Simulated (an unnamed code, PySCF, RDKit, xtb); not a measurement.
# Which structure has the formula C2H4Si2?, part 2 of 2

Only the formula C2H4Si2 is given. Aim: find the structure of lowest free energy at 298.15 K, then its properties.

xtb, the unnamed code and PySCF; isolated molecules.

## 10. c787a at CCSD(T)/def2-TZVP

input.yaml reads:

```yaml
basis:
  gaussian:
    orbitals: def2-TZVP
crystal:
  periodic: [false, false, false]
  atoms:
    - {symbol: C, position_ang: [-0.434900, -0.302286, -0.240456]}
    - {symbol: C, position_ang: [-1.506755, 0.463855, -0.549907]}
    - {symbol: Si, position_ang: [0.061300, -1.710567, 0.868929]}
    - {symbol: Si, position_ang: [-0.061006, 0.971790, -1.546161]}
    - {symbol: H, position_ang: [1.180206, -1.253006, 1.745492]}
    - {symbol: H, position_ang: [-1.066014, -2.193616, 1.725155]}
    - {symbol: H, position_ang: [0.547082, -2.837406, 0.018083]}
    - {symbol: H, position_ang: [-2.546431, 0.499037, -0.200918]}
correlation:
  method: ccsd_t
  frozen_orbitals: {Si: 5, C: 1, H: 0}
```

Command:

```console
dft run input.yaml --threads 2 --pin off --max-ram 4350MiB --events-out events.jsonl --progress --plain --runs-dir runs
```

Log (excerpt; [...] marks lines left out):

```text
Warning: RAYON_NUM_THREADS=2 ignored (pool sized by the plan → 2); use --threads N
Functional definition: HF
  name "HF"
[...]
1028 factors; integrals over basis functions are off by at most 1.0e-3 eV
[...]
mean field -17847.85618059 eV, -655.8966169251 hartree, gradient 2.3e-6 eV, S^2 0.000000; 0 other end points of the search recorded, 0 dependent functions left out
12 core orbitals not correlated: weight in the atoms' cores, before any rotation towards them, 1.000 or more for the frozen orbitals, at most 0.000 for the correlated occupied ones
reference -17847.85618059 eV, -655.8966169251 hartree; 10, 10 occupied and 138, 138 virtual orbitals, 1028 factors
second order -13.95020475 eV of doubles, -0.00000000 eV of singles
cycle   1  -14.47291940 eV  change   -5.2e-1 eV  update   1.0e-1
[...]
cycle  10  -15.07514752 eV  change    1.6e-5 eV  update   9.8e-6
perturbative correction -0.77995128 eV, -0.0286626809 hartree
Total energy: -17863.71127939 eV, -656.4792810592 hartree
```

Run time: 31 s. Hardware: 2 threads of Intel Xeon at 2.50GHz (Skylake/Cascade Lake), shared host; peak memory 1.1 GiB.

For c942a, c977a, c290a the log finds that unrestricted Hartree-Fock orbitals lie lower, a sign to watch the closed-shell reference there.

## 11. Putting it together

Energies in kcal/mol from c787a; G adds the thermal terms to the CCSD(T)/def2-TZVP energy. The columns left of the relaxed level are at the tight-binding geometries.

```tsv
label	SMILES	spin	GFN2-xTB	HF/STO-3G	r2SCAN-D4/def2-SVP	r2SCAN-D4/def2-SVP, relaxed	HF/def2-TZVP	MP2/def2-TZVP	CCSD(T)/def2-TZVP	G	share at equilibrium	T1
c787a	[SiH3][C]1[CH][Si]1 ‡	singlet	0.0	0.0	0.0	0.0	0.0	0.0	0.0	0.0	100.0 %	0.014
c977a	C1=C[SiH2][Si]1	singlet	-12.4	0.2	8.3	1.2	11.8	4.6	3.1	5.7	< 0.1 %	0.019
c942a	[CH]1[CH2][SiH][Si]1 ‡	singlet	0.2	26.8	6.6	-1.6	20.8	1.3	2.9	7.3	< 0.1 %	0.016
c290a	[CH]1[CH2][Si][SiH]1 ‡	singlet	-1.2	40.0	11.5	4.3	29.5	9.1	8.9	13.2	< 0.1 %	0.021
```

‡ marks the bonded skeleton alone, with all bonds drawn single: no Lewis structure was assigned that passes a check against the bond lengths.

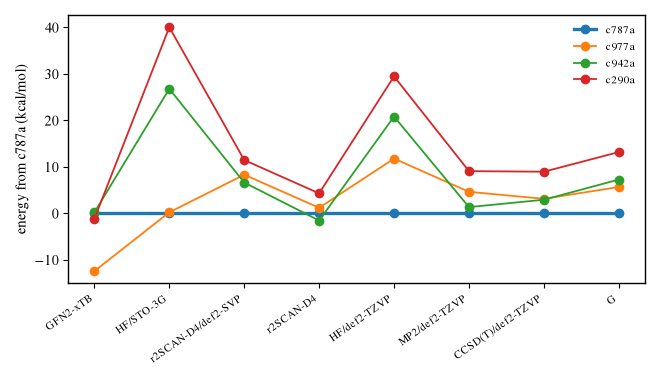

The finalists at each level, measured from c787a.

Lowest found: c787a, `[SiH3][C]1[CH][Si]1` ‡, a singlet of point group Cs. Bond lengths: C1–C2 1.353 Å, C1–Si3 1.860 Å, C1–Si4 1.862 Å, C2–Si4 1.828 Å, Si3–H5 1.493 Å, Si3–H6 1.496 Å, Si3–H7 1.493 Å, C2–H8 1.097 Å. Some angles: C1–C2–Si4 69.8°, C2–C1–Si3 140.9°, C2–C1–Si4 67.1°, Si3–C1–Si4 152.0°, C1–Si4–C2 43.0°, C1–C2–H8 134.1°, Si4–C2–H8 156.1°, C1–Si3–H5 108.5°, C1–Si3–H6 112.6°, C1–Si3–H7 108.6°.

```xyz
8

C    -0.4349   -0.3023   -0.2405
C    -1.5068    0.4639   -0.5499
Si    0.0613   -1.7106    0.8689
Si   -0.0610    0.9718   -1.5462
H     1.1802   -1.2530    1.7455
H    -1.0660   -2.1936    1.7252
H     0.5471   -2.8374    0.0181
H    -2.5464    0.4990   -0.2009
```

‡ marks the bonded skeleton alone, with all bonds drawn single: no Lewis structure was assigned that passes a check against the bond lengths.

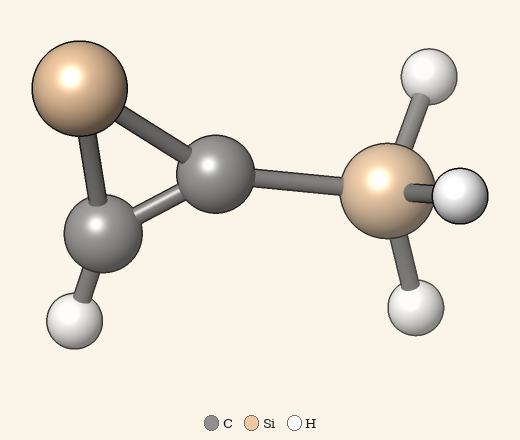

The lowest structure found, seen from a chosen angle (carbon grey, silicon light orange, hydrogen white).

## 12. Density, orbitals and dipole (PBE0/def2-TZVPD)

input.yaml reads:

```yaml
crystal:
  periodic: [false, false, false]
  atoms:
    - symbol: C
      position_ang: [-0.434900, -0.302286, -0.240456]
    - symbol: C
      position_ang: [-1.506755, 0.463855, -0.549907]
    - symbol: Si
      position_ang: [0.061300, -1.710567, 0.868929]
    - symbol: Si
      position_ang: [-0.061006, 0.971790, -1.546161]
    - symbol: H
      position_ang: [1.180206, -1.253006, 1.745492]
    - symbol: H
      position_ang: [-1.066014, -2.193616, 1.725155]
    - symbol: H
      position_ang: [0.547082, -2.837406, 0.018083]
    - symbol: H
      position_ang: [-2.546431, 0.499037, -0.200918]
basis:
  gaussian: {orbitals: def2-TZVPD}
hamiltonian: {xc: pbe0}
output: {forces: true, orbitals: {seedname: orbitals}}
```

Command:

```console
dft run input.yaml --threads 2 --pin off --max-ram 4350MiB --events-out events.jsonl --progress --plain --runs-dir runs
```

Log (excerpt; [...] marks lines left out):

```text
Warning: RAYON_NUM_THREADS=2 ignored (pool sized by the plan → 2); use --threads N
Functional definition: PBE0
  name "PBE0"
[...]
1144 factors; their error is unknown
[...]
mean field -17883.80726990 eV, -657.2177950889 hartree, gradient 1.7e-5 eV, S^2 0.000000; 0 other end points of the search recorded, 0 dependent functions left out
[...]
reference -17883.80730532 eV, -657.2177963906 hartree; 22, 22 occupied and 174, 174 virtual orbitals, 1144 factors
[...]
Atom 3 at    -0.061006     0.971790    -1.546161 Å, force    -0.323658    -0.301790     0.395760 eV/Å
Atom 4 at     1.180206    -1.253006     1.745492 Å, force    -0.102693    -0.031155    -0.078641 eV/Å
Atom 5 at    -1.066014    -2.193616     1.725155 Å, force     0.095411     0.043902    -0.075308 eV/Å
Atom 6 at     0.547082    -2.837406     0.018083 Å, force    -0.049141     0.103785     0.067653 eV/Å
Atom 7 at    -2.546431     0.499037    -0.200918 Å, force     0.379805    -0.028676    -0.112735 eV/Å
Dipole moment:    -0.130031    -0.026448     0.071852 e Å
```

Run time: 9.9 s. Hardware: 2 threads of Intel Xeon at 2.50GHz (Skylake/Cascade Lake), shared host.

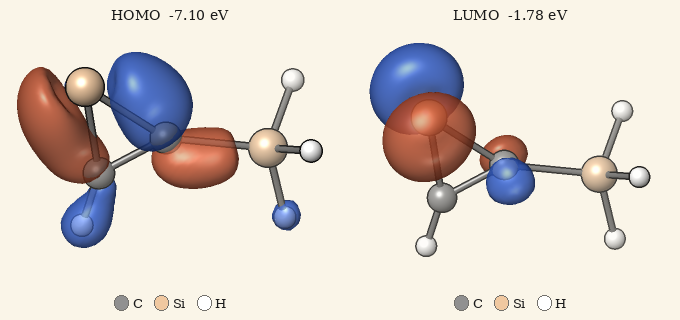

Frontier orbitals of this run, surfaces at ±0.2 Å^-3/2.

## 13. Frequencies after a tight-binding relaxation (GFN2-xTB)

start.xyz reads:

```xyz
8
c787a
C     -0.434900    -0.302286    -0.240456
C     -1.506755     0.463855    -0.549907
Si     0.061300    -1.710567     0.868929
Si    -0.061006     0.971790    -1.546161
H      1.180206    -1.253006     1.745492
H     -1.066014    -2.193616     1.725155
H      0.547082    -2.837406     0.018083
H     -2.546431     0.499037    -0.200918
```

Command:

```console
xtb start.xyz --gfn 2 --ohess tight
```

Log (excerpt; [...] marks lines left out):

```text
[...]
         ::                     SUMMARY                     ::
         :::::::::::::::::::::::::::::::::::::::::::::::::::::
         :: total energy              -9.626975169865 Eh    ::
         :: gradient norm              0.000142140259 Eh/a0 ::
         :: HOMO-LUMO gap              2.616644606218 eV    ::
         ::.................................................::
         :: SCC energy                -9.756536250889 Eh    ::
         :: -> isotropic ES            0.011924074034 Eh    ::
         :: -> anisotropic ES         -0.000225505592 Eh    ::
         :: -> anisotropic XC          0.002754822486 Eh    ::
         :: -> dispersion             -0.005837310189 Eh    ::
         :: repulsion energy           0.129561081024 Eh    ::
         :: add. restraining           0.000000000000 Eh    ::
         :: total charge              -0.000000000000 e     ::
         :::::::::::::::::::::::::::::::::::::::::::::::::::::
[...]
          | TOTAL ENERGY               -9.626975169888 Eh   |
          | TOTAL ENTHALPY             -9.577098101087 Eh   |
          | TOTAL FREE ENERGY          -9.613743746461 Eh   |
          | GRADIENT NORM               0.000142228463 Eh/α |
[...]
```

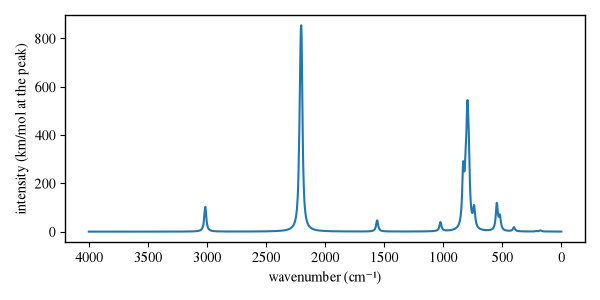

Harmonic infrared spectrum, unscaled, lines broadened by 10 cm⁻¹.

## 14. Electronic excitations (TD-PBE0/def2-SVPD)

An in-house driver calls PySCF's response routines at TD-PBE0/def2-SVPD; it has no typed input.

Log:

```text
coarse grid: 7904 points
cycle   1  E = -656.8247352017  dE =  2.273e-01  |g| = 3.176e-01  |ddm| = 3.695e+00
cycle   2  E = -656.7784312892  dE =  4.630e-02  |g| = 4.868e-01  |ddm| = 1.084e+00
cycle   3  E = -656.8537297023  dE = -7.530e-02  |g| = 4.538e-02  |ddm| = 7.048e-01
cycle   4  E = -656.8543437642  dE = -6.141e-04  |g| = 2.017e-02  |ddm| = 1.069e-01
cycle   5  E = -656.8544457615  dE = -1.020e-04  |g| = 9.339e-03  |ddm| = 4.314e-02
cycle   6  E = -656.8544699942  dE = -2.423e-05  |g| = 1.200e-03  |ddm| = 1.298e-02
cycle   7  E = -656.8544704839  dE = -4.896e-07  |g| = 1.267e-04  |ddm| = 2.912e-03
final grid: 67760 points
cycle   8  E = -656.9383480768  dE = -4.679e-06  |g| = 3.973e-03  |ddm| = 3.488e-02
cycle   9  E = -656.9383413236  dE =  6.753e-06  |g| = 6.071e-03  |ddm| = 1.423e-02
cycle  10  E = -656.9383528219  dE = -1.150e-05  |g| = 3.365e-04  |ddm| = 8.518e-03
cycle  11  E = -656.9383528648  dE = -4.293e-08  |g| = 8.387e-05  |ddm| = 7.115e-04
cycle  12  E = -656.9383528661  dE = -1.265e-09  |g| = 5.436e-05  |ddm| = 1.954e-04
cycle  13  E = -656.9383528669  dE = -8.288e-10  |g| = 6.352e-06  |ddm| = 7.682e-05
converged SCF energy = -656.9383528669

Static polarisability (au): isotropic 80.366, principal 61.140 75.643 104.316

Singlet excitations
state   eV       nm        f      main configurations
  1   3.7600    329.7   0.00023   H->L 0.89, H-1->L 0.09
  2   4.2841    289.4   0.03180   H-1->L 0.79
  3   4.4801    276.7   0.00394   H->L+1 0.93
  4   4.7500    261.0   0.01315   H-1->L+1 0.90
  5   5.9357    208.9   0.00375   H-2->L 0.58, H->L+2 0.38
  6   6.2897    197.1   0.00829   H-1->L+2 0.78, H-2->L+1 0.16
  7   6.5000    190.7   0.01832   H->L+3 0.72, H->L+2 0.09
  8   6.6272    187.1   0.12127   H-1->L+3 0.28, H->L+2 0.22, H->L+3 0.21

Triplet excitations (Tamm-Dancoff, eV): 2.8732 3.3514 3.9141
```

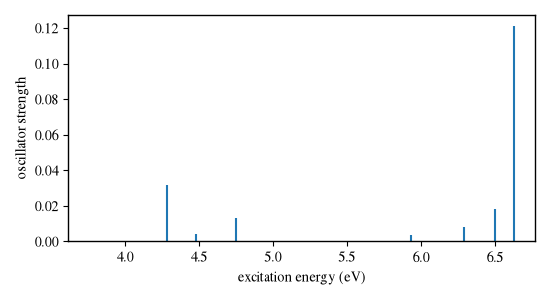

Vertical excitations as sticks.

The roots found:

```tsv
excited state	energy (eV)	strength
1	3.760	0.0002
2	4.284	0.0318
3	4.480	0.0039
4	4.750	0.0132
5	5.936	0.0037
6	6.290	0.0083
7	6.500	0.0183
8	6.627	0.1213
```

## 15. NMR shieldings (GIAO PBE0/pcSseg-1)

An in-house driver calls PySCF's response routines at GIAO PBE0/pcSseg-1; it has no typed input.

Log:

```text
coarse grid: 7904 points
cycle   1  E = -657.0873996865  dE =  2.500e-01  |g| = 3.353e-01  |ddm| = 2.669e+00
cycle   2  E = -657.0375917668  dE =  4.981e-02  |g| = 5.140e-01  |ddm| = 7.997e-01
cycle   3  E = -657.1179709859  dE = -8.038e-02  |g| = 4.885e-02  |ddm| = 5.862e-01
cycle   4  E = -657.1186586506  dE = -6.877e-04  |g| = 1.871e-02  |ddm| = 8.230e-02
cycle   5  E = -657.1187314946  dE = -7.284e-05  |g| = 9.954e-03  |ddm| = 2.693e-02
cycle   6  E = -657.1187579490  dE = -2.645e-05  |g| = 1.693e-03  |ddm| = 9.653e-03
cycle   7  E = -657.1187586661  dE = -7.172e-07  |g| = 1.291e-04  |ddm| = 1.985e-03
final grid: 67760 points
cycle   8  E = -657.1418380732  dE = -6.095e-06  |g| = 4.210e-03  |ddm| = 1.440e-02
cycle   9  E = -657.1418315617  dE =  6.512e-06  |g| = 6.149e-03  |ddm| = 9.947e-03
cycle  10  E = -657.1418428852  dE = -1.132e-05  |g| = 5.247e-04  |ddm| = 6.626e-03
cycle  11  E = -657.1418429531  dE = -6.788e-08  |g| = 1.319e-04  |ddm| = 8.254e-04
cycle  12  E = -657.1418429571  dE = -4.003e-09  |g| = 5.805e-05  |ddm| = 1.719e-04
cycle  13  E = -657.1418429579  dE = -8.712e-10  |g| = 1.190e-05  |ddm| = 6.024e-05
converged SCF energy = -657.1418429579

GIAO shielding tensors (ppm)
atom      isotropic    diamagn.    paramagn.     s11        s22        s33       span
  0 C      -44.378     262.525    -306.903   -238.541   -127.672    233.081    471.622
  1 C      -40.979     259.227    -300.206   -213.455   -101.746    192.265    405.720
  2 Si     428.476     879.800    -451.324    374.629    446.447    464.352     89.722
  3 Si     185.707     878.050    -692.343   -320.401     19.110    858.411   1178.812
  4 H       26.536      28.438      -1.902     23.645     25.652     30.313      6.668
  5 H       26.517      28.122      -1.606     22.893     25.274     31.383      8.490
  6 H       26.536      28.062      -1.526     23.644     25.652     30.313      6.669
  7 H       19.175      30.896     -11.720      9.454     24.025     24.047     14.594
```

Isotropic shieldings (absolute, not shifts):

```tsv
atoms	shielding (ppm)
C1	-44.4
C2	-41.0
Si3	428.5
Si4	185.7
H5	26.54
H6	26.52
H7	26.54
H8	19.18
```

## 16. The cation at the same geometry (PBE0/def2-TZVPD)

input.yaml: that of step 12 with these lines changed.

```diff
@@ -20,4 +20,9 @@
 basis:
-  gaussian: {orbitals: def2-TZVPD}
-hamiltonian: {xc: pbe0}
-output: {forces: true, orbitals: {seedname: orbitals}}
+  gaussian:
+    orbitals: def2-TZVPD
+total_charge: 1
+magnetization:
+  spin_polarized: true
+  initial_magnetization: 1
+hamiltonian:
+  xc: pbe0
```

Command:

```console
dft run input.yaml --threads 2 --pin off --max-ram 4350MiB --events-out events.jsonl --progress --plain --runs-dir runs
```

Log (excerpt; [...] marks lines left out):

```text
Warning: RAYON_NUM_THREADS=2 ignored (pool sized by the plan → 2); use --threads N
[... 2 set-up lines as earlier in the session ...]
[...]
1144 factors; their error is unknown
[...]
mean field -17874.74573193 eV, -656.8847897105 hartree, gradient 1.7e-5 eV, S^2 0.762477; 2 other end points of the search recorded, 0 dependent functions left out
reference -17874.74576536 eV, -656.8847909390 hartree; 22, 21 occupied and 174, 175 virtual orbitals, 1144 factors
Total energy: -17874.74576536 eV, -656.8847909390 hartree
```

Wall time 36 s (2 threads of Intel Xeon at 2.50GHz (Skylake/Cascade Lake), shared host); peak memory 0.77 GiB.

Difference from the parent: 9.06 eV.

## 17. The anion at the same geometry (PBE0/def2-TZVPD)

input.yaml reads:

```yaml
crystal:
  periodic: [false, false, false]
  atoms:
    - {symbol: C, position_ang: [-0.434900, -0.302286, -0.240456]}
    - {symbol: C, position_ang: [-1.506755, 0.463855, -0.549907]}
    - {symbol: Si, position_ang: [0.061300, -1.710567, 0.868929]}
    - {symbol: Si, position_ang: [-0.061006, 0.971790, -1.546161]}
    - {symbol: H, position_ang: [1.180206, -1.253006, 1.745492]}
    - {symbol: H, position_ang: [-1.066014, -2.193616, 1.725155]}
    - {symbol: H, position_ang: [0.547082, -2.837406, 0.018083]}
    - {symbol: H, position_ang: [-2.546431, 0.499037, -0.200918]}
basis:
  gaussian: {orbitals: def2-TZVPD}
total_charge: -1
magnetization: {spin_polarized: true, initial_magnetization: 1}
hamiltonian: {xc: pbe0}
scf: {lower_state_search: "off"}
```

Command:

```console
dft run input.yaml --threads 2 --pin off --max-ram 4350MiB --events-out events.jsonl --progress --plain --runs-dir runs
```

Log (excerpt; [...] marks lines left out):

```text
Warning: RAYON_NUM_THREADS=2 ignored (pool sized by the plan → 2); use --threads N
[... 2 set-up lines as earlier in the session ...]
[...]
1144 factors; their error is unknown
[...]
mean field -17883.92571372 eV, -657.2221478189 hartree, gradient 9.9e-6 eV, S^2 0.764624; 0 other end points of the search recorded, 0 dependent functions left out
reference -17883.92575561 eV, -657.2221493583 hartree; 23, 22 occupied and 173, 174 virtual orbitals, 1144 factors
Total energy: -17883.92575561 eV, -657.2221493583 hartree
Checks for a lower state left out: stability, starts, cluster_reference, orbital_swaps, neighbouring_geometries, increment
```

Wall time 9.9 s (2 threads of Intel Xeon at 2.50GHz (Skylake/Cascade Lake), shared host); peak memory 0.52 GiB.

Parent less the species with the added electron: 0.12 eV.

## 18. The triplet at the same geometry (PBE0/def2-TZVPD)

input.yaml: that of step 17 with these lines changed.

```diff
@@ -1 +1,3 @@
+basis:
+  gaussian: {orbitals: def2-TZVPD}
 crystal:
@@ -11,7 +13,3 @@
     - {symbol: H, position_ang: [-2.546431, 0.499037, -0.200918]}
-basis:
-  gaussian: {orbitals: def2-TZVPD}
-total_charge: -1
-magnetization: {spin_polarized: true, initial_magnetization: 1}
-hamiltonian: {xc: pbe0}
-scf: {lower_state_search: "off"}
+magnetization: {spin_polarized: true, initial_magnetization: 2}
+hamiltonian: {xc: {name: PBE0}}
```

Command:

```console
dft run input.yaml --threads 2 --pin off --max-ram 4350MiB --events-out events.jsonl --progress --plain --runs-dir runs
```

Log (excerpt; [...] marks lines left out):

```text
Warning: RAYON_NUM_THREADS=2 ignored (pool sized by the plan → 2); use --threads N
[... 2 set-up lines as earlier in the session ...]
[...]
1144 factors; their error is unknown
[...]
mean field -17880.91661992 eV, -657.1115656613 hartree, gradient 1.5e-5 eV, S^2 2.010290; 2 other end points of the search recorded, 0 dependent functions left out
reference -17880.91665501 eV, -657.1115669510 hartree; 23, 21 occupied and 173, 175 virtual orbitals, 1144 factors
Total energy: -17880.91665501 eV, -657.1115669510 hartree
```

Run time: 31 s. Hardware: 2 threads of Intel Xeon at 2.50GHz (Skylake/Cascade Lake), shared host; peak memory 0.79 GiB.

It lies 2.89 eV above the singlet.

## 19. Stability of the closed-shell solution (PBE0/def2-SVP)

job.py reads:

```python
from pyscf import gto, dft

mol = gto.Mole()
mol.atom = [
    ('C', (-0.434900, -0.302286, -0.240456)),
    ('C', (-1.506755, 0.463855, -0.549907)),
    ('Si', (0.061300, -1.710567, 0.868929)),
    ('Si', (-0.061006, 0.971790, -1.546161)),
    ('H', (1.180206, -1.253006, 1.745492)),
    ('H', (-1.066014, -2.193616, 1.725155)),
    ('H', (0.547082, -2.837406, 0.018083)),
    ('H', (-2.546431, 0.499037, -0.200918)),
]
mol.verbose = 3
mol.max_memory = 3100
mol.spin = 0
mol.basis = 'def2-svp'
mol.build()

calc0 = dft.RKS(mol)
calc0.xc = 'pbe0'
calc0 = calc0.density_fit(auxbasis='def2-universal-jkfit')
calc0.max_cycle = 100
calc0.grids.level = 3
calc0.kernel()
if not calc0.converged:
    calc0 = calc0.newton().run(calc0.mo_coeff, calc0.mo_occ)

etot = calc0.e_tot
print('Final energy', etot)
mo_i, mo_e, stable_i, stable_e = calc0.stability(internal=True, external=True, return_status=True)
print('stable: internal', stable_i, 'external', stable_e)
```

Command:

```console
OMP_NUM_THREADS=2 python job.py
```

Log:

```text
converged SCF energy = -656.933020163651
Final energy -656.9330201636506
<class 'pyscf.df.df_jk.DFRKS'> wavefunction is stable in the internal stability analysis
<class 'pyscf.df.df_jk.DFRKS'> wavefunction is stable in the real -> complex stability analysis
<class 'pyscf.df.df_jk.DFRKS'> wavefunction is stable in the RHF/RKS -> UHF/UKS stability analysis
stable: internal True external True
```

## 20. Outcome

This closing draws on all 2 parts.

| quantity | value |
| --- | --- |
| lowest structure found | [SiH3][C]1[CH][Si]1 ‡, singlet, Cs |
| next finalist | C1=C[SiH2][Si]1, singlet, 5.7 kcal/mol higher in G |
| share at equilibrium, among the finalists | 100.0 % |
| funnel | 147 starts, 113 minima at GFN2-xTB, 20 screening runs, 5 relaxed, 4 ranked |
| harmonic wavenumbers, lowest and highest (r2SCAN-D4/def2-SVP) | 69 and 3158 cm⁻¹ |
| rotational constants, same geometry | 0.4969, 0.07957, 0.07029 cm⁻¹ |
| dipole moment (PBE0/def2-TZVPD) | 0.72 D |
| HOMO energy (PBE0/def2-TZVPD) | -7.10 eV |
| LUMO energy (PBE0/def2-TZVPD) | -1.78 eV |
| HOMO–LUMO gap (PBE0/def2-TZVPD) | 5.32 eV |
| lowest excitation (TD-PBE0/def2-SVPD) | 3.76 eV (f = 0.000) |
| strongest of the states computed, same level | 6.63 eV (f = 0.121) |
| lowest triplet excitation, same level, Tamm-Dancoff | 2.87 eV |
| vertical ionisation energy | 9.06 eV |
| vertical electron affinity | 0.12 eV |
| vertical triplet less singlet | +2.89 eV |

**Reading.** `[SiH3][C]1[CH][Si]1` ‡ comes out lowest. Among the finalists first place is clear (5.7 kcal/mol); structures outside the list aren't covered. HF/STO-3G, r2SCAN-D4/def2-SVP, HF/def2-TZVP and MP2/def2-TZVP already put its bonding pattern lowest among the structures in one piece; GFN2-xTB favours the singlet C1=C[SiH2][Si]1; r2SCAN-D4/def2-SVP, relaxed favours the singlet [CH]1[CH2][SiH][Si]1 ‡. A large T1 diagnostic among the finalists warns that one reference determinant may not suffice. It concerns: the finalist [CH]1[CH2][Si][SiH]1 ‡ (singlet). 32 minima inside the window were never screened. The search is not exhaustive (a finite list of starts, one conformer a finalist), so a lower isomer can't be ruled out. Patterns outside the rules of the enumeration were met only by chance.

‡ marks the bonded skeleton alone, with all bonds drawn single: no Lewis structure was assigned that passes a check against the bond lengths.
